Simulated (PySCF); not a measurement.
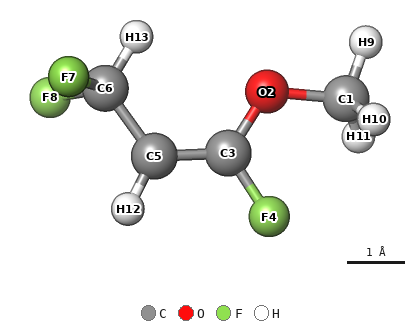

*The structure as given in the input (ball-and-stick view, seen at a tilt; atoms are numbered from 1 in the order of the input).*

Bond lengths as drawn: C–C 1.33 to 1.49 Å, C–F 1.34 to 1.36 Å, C–H 1.08 to 1.10 Å and C–O 1.33 to 1.42 Å.

Run report: C4H5F3O, NMR shielding calculation

C4H5F3O, computed with GIAO B3LYP/pcSseg-1 NMR shielding, non-relativistic, IEF-PCM acetonitrile (PySCF 2.14.0).

The geometry comes from this level: GFN2-xTB. It belongs to a series of runs on one base structure; here: solvent acetonitrile; B3LYP/pcSseg-1. Figures and captions count atoms from 1; the log counts them from 0 in places.

## Input
```
{"job": {"kind": "nmr", "xc": "B3LYP", "basis": "pcSseg-1", "solvent": "acetonitrile", "pop": true}, "charge": 0, "multiplicity": 1}
C     -2.256119     0.353246     0.346949
O     -0.843891     0.456380     0.217694
C     -0.171204    -0.623834    -0.159071
F     -0.924939    -1.713055    -0.380666
C      1.146718    -0.694936    -0.323951
C      2.044583     0.469755    -0.094536
F      2.748911     0.773387    -1.217535
F      2.980562     0.186778     0.850571
H     -2.589390     1.339069     0.661082
H     -2.718971     0.088999    -0.606637
H     -2.527697    -0.389900     1.100142
H      1.602076    -1.618985    -0.633969
H      1.504973     1.373582     0.222199
```

The first line tells a small driver script what to run in PySCF; the rest is the geometry in Å.

Hardware: 1 CPU thread, shared host.

Run as:
```bash
OMP_NUM_THREADS=1 python <driver script> task.json out
```

## Log
```
coarse grid: 11792 points
cycle   1  E = -529.8862318536  dE =  1.202e+00  |g| = 9.664e-01  |ddm| = 3.144e+00
cycle   2  E = -529.7189877889  dE =  1.672e-01  |g| = 1.423e+00  |ddm| = 1.276e+00
cycle   3  E = -530.0368326120  dE = -3.178e-01  |g| = 8.416e-02  |ddm| = 7.923e-01
cycle   4  E = -530.0379527037  dE = -1.120e-03  |g| = 4.097e-02  |ddm| = 8.403e-02
cycle   5  E = -530.0382872734  dE = -3.346e-04  |g| = 1.393e-02  |ddm| = 3.549e-02
cycle   6  E = -530.0383267027  dE = -3.943e-05  |g| = 4.017e-03  |ddm| = 1.292e-02
cycle   7  E = -530.0383300277  dE = -3.325e-06  |g| = 6.468e-04  |ddm| = 3.096e-03
final grid: 117712 points
cycle   8  E = -530.1206094551  dE = -3.801e-05  |g| = 7.744e-03  |ddm| = 1.981e-02
cycle   9  E = -530.1205980876  dE =  1.137e-05  |g| = 1.155e-02  |ddm| = 1.052e-02
cycle  10  E = -530.1206197456  dE = -2.166e-05  |g| = 9.426e-04  |ddm| = 6.399e-03
cycle  11  E = -530.1206199296  dE = -1.841e-07  |g| = 2.532e-04  |ddm| = 8.492e-04
cycle  12  E = -530.1206199411  dE = -1.147e-08  |g| = 1.223e-04  |ddm| = 2.511e-04
cycle  13  E = -530.1206199440  dE = -2.907e-09  |g| = 2.101e-05  |ddm| = 8.268e-05
cycle  14  E = -530.1206199441  dE = -7.367e-11  |g| = 7.224e-06  |ddm| = 1.666e-05
```

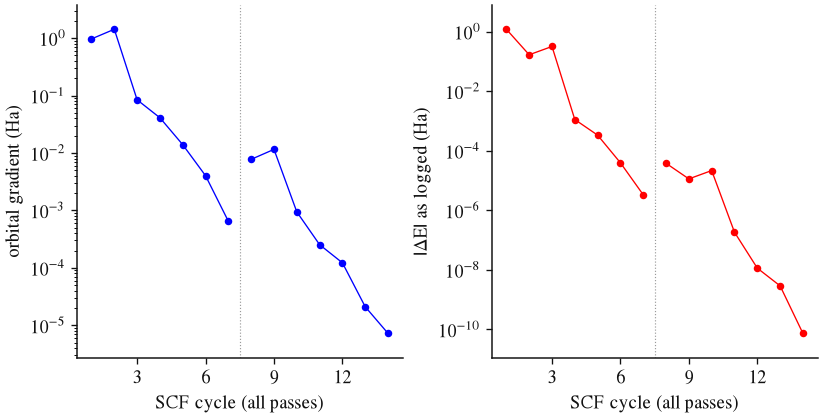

*Convergence of the self-consistent field: orbital gradient and size of the energy change against the SCF cycle. The dotted line marks the change from a coarse to the final integration grid.*

The first 7 cycles use a coarse grid, the final grid takes over at cycle 8, and the field converges after 14 cycles in all.

```
converged SCF energy = -530.1206199441

GIAO shielding tensors (ppm)
atom      isotropic    diamagn.    paramagn.     s11        s22        s33       span
  0 C      125.015     242.173    -117.158     94.478    103.026    177.540     83.062
  1 O      221.639     400.995    -179.356    136.724    250.046    278.146    141.422
  2 C        6.135     254.038    -247.903    -84.508     50.953     51.960    136.468
  3 F      260.103     477.361    -217.257    191.515    287.838    300.957    109.442
  4 C      101.987     256.357    -154.371     44.059    120.201    141.701     97.643
  5 C       59.763     244.449    -184.686     36.167     60.678     82.443     46.276
  6 F      298.608     471.115    -172.506    181.736    334.742    379.347    197.610
  7 F      298.669     471.112    -172.443    181.879    334.797    379.331    197.452
  8 H       27.623      27.906      -0.283     23.888     25.743     33.237      9.349
  9 H       27.590      28.124      -0.534     23.964     25.340     33.465      9.501
 10 H       27.592      28.136      -0.543     23.968     25.343     33.466      9.498
 11 H       27.181      30.203      -3.022     24.479     27.610     29.454      4.975
 12 H       24.854      29.749      -4.894     22.574     24.569     27.421      4.847
```

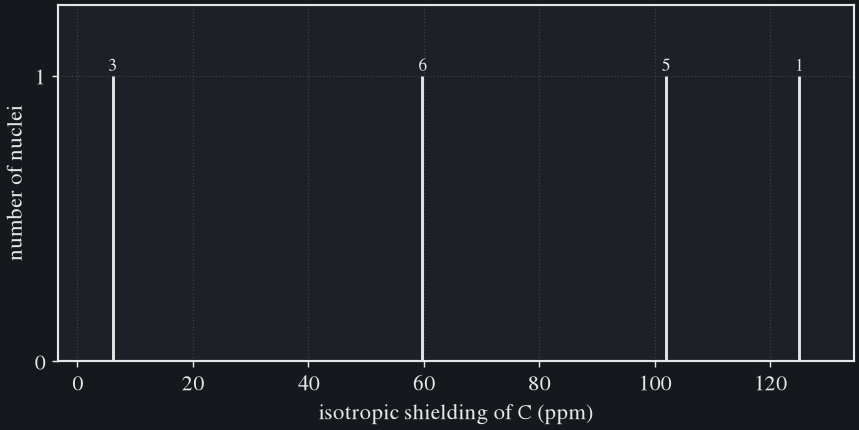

*Isotropic shieldings of the carbon nuclei in this fixed geometry, labelled by atom number; shielding grows to the right, so chemical shift grows to the left.*

The least shielded is C3 (6.1 ppm), the most shielded C1 (125.0 ppm).

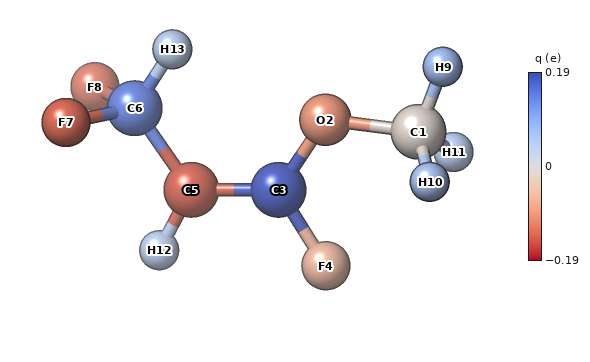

*Hirshfeld charges, as the colour of each atom (ball-and-stick view, seen at a tilt; atoms are numbered from 1 in the order of the input).*

By element: C −0.15 to +0.18, O −0.10, F −0.14 to −0.06 and H +0.05 to +0.07 e.

## Summary

| quantity | value |
| --- | --- |
| outcome | converged |
| total energy | −530.120620 hartree |
| HOMO | −6.88 eV |
| LUMO | 0.14 eV |
| dipole moment | 5.10 D |
| isotropic shielding, C | 6.1 to 125.0 ppm |
| isotropic shielding, O | 221.6 ppm |
| isotropic shielding, F | 260.1 to 298.7 ppm |
| isotropic shielding, H | 24.9 to 27.6 ppm |
| wall time | 17 s |
| peak memory | 0.85 GiB |

Settings chosen away from the usual ones: solvent acetonitrile; B3LYP/pcSseg-1.

Hardware used: one thread of Arm Neoverse V1. The machine was shared with other jobs.
